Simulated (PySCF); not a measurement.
**C6H14OSi: density, localisation and related maps**

```
atom    x (Å)    y (Å)    z (Å)
  Si   2.1530   0.7299   0.7479
   C   1.1788  -0.0213  -0.7172
   C   0.0609   0.8860  -1.2307
   C  -1.0721   1.1218  -0.2324
   C  -1.9037  -0.1336   0.0337
   C  -1.3013  -1.0792   1.0800
   O   0.0904  -1.2926   1.0176
   C   0.6585  -1.3853  -0.2727
   H   2.7288   1.9893   0.2563
   H   1.3530   1.0246   1.9318
   H   3.2273  -0.2005   1.0941
   H   1.8714  -0.1838  -1.5512
   H   0.4955   1.8521  -1.5013
   H  -0.3665   0.4552  -2.1438
   H  -0.6680   1.5003   0.7069
   H  -1.7313   1.8907  -0.6443
   H  -2.8925   0.1502   0.4014
   H  -2.0536  -0.6653  -0.9092
   H  -1.4667  -0.6749   2.0833
   H  -1.8231  -2.0487   1.0118
   H   1.5006  -2.0786  -0.1719
   H  -0.0497  -1.8167  -0.9910
```

Geometry: GFN2-xTB.

These are results of wB97X-D/pcSseg-1, SCF density, in a tetrahydrofuran solvent model, non-relativistic (PySCF), not measurements.

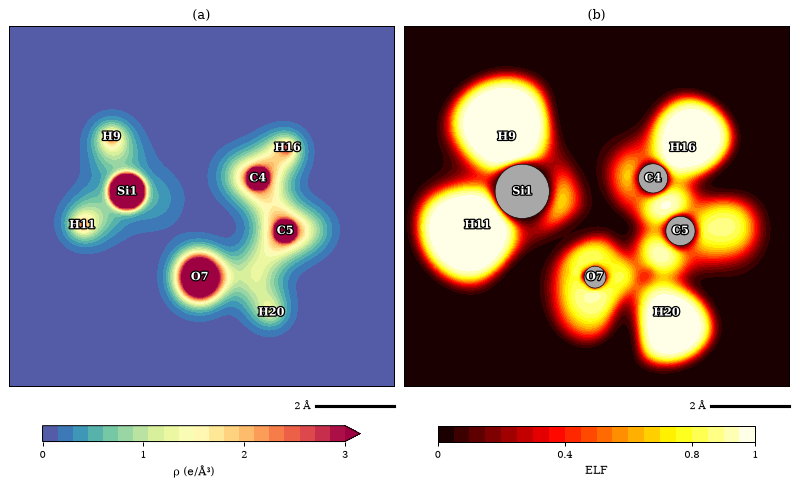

Figure 1. (a) total electron density; (b) ELF on the plane of atoms C5, C4 and H16. Grey discs cover the atomic cores in the ELF map.

**What does the map show?**

The section cuts through Si, C, O and H sites.
C–C (1.53 Å): ρ at the midpoint is about 1.6 e/Å³; the ELF peaks at about 0.95 between the atoms, as expected for localised, covalent bonding.
C–H (1.09 Å): ρ is about 2 e/Å³ halfway; the ELF climbs to about 1 towards the hydrogen, as it does in any bond to H: an ordinary covalent bond to hydrogen.
Si–H (1.47 Å): the density is about 0.8 e/Å³ at the midpoint; the ELF climbs to about 1 towards the hydrogen.
The ELF also peaks beside O7, away from the bonds: lone-pair regions.

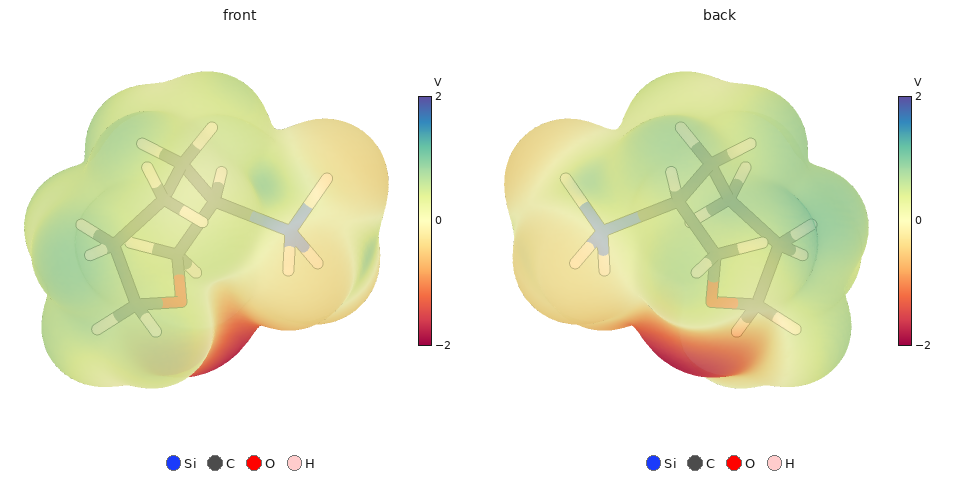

Figure 2. The molecular electrostatic potential painted on the density surface at 0.002 e/bohr³, seen from the front and from behind; the colour scale runs from red (negative) to blue (positive).

**Which sites attract a positive test charge, and which a negative one?**

A positive charge is drawn to the negative regions and a negative charge to the positive ones. The most negative region (about −1.7 V) lies over O7, the most positive (about +0.9 V) over H18 and H22. O7 is a likely acceptor of a hydrogen bond.

**What dipole moment does the calculation give?**

Its dipole moment is 2.57 D.

The wB97X-D/pcSseg-1 NMR shielding run behind this (22 atoms in its input) took 58 s of wall time on one thread of Arm Neoverse V2, with a peak memory of 1.2 GiB. The host was shared with other jobs, which can slow a run.
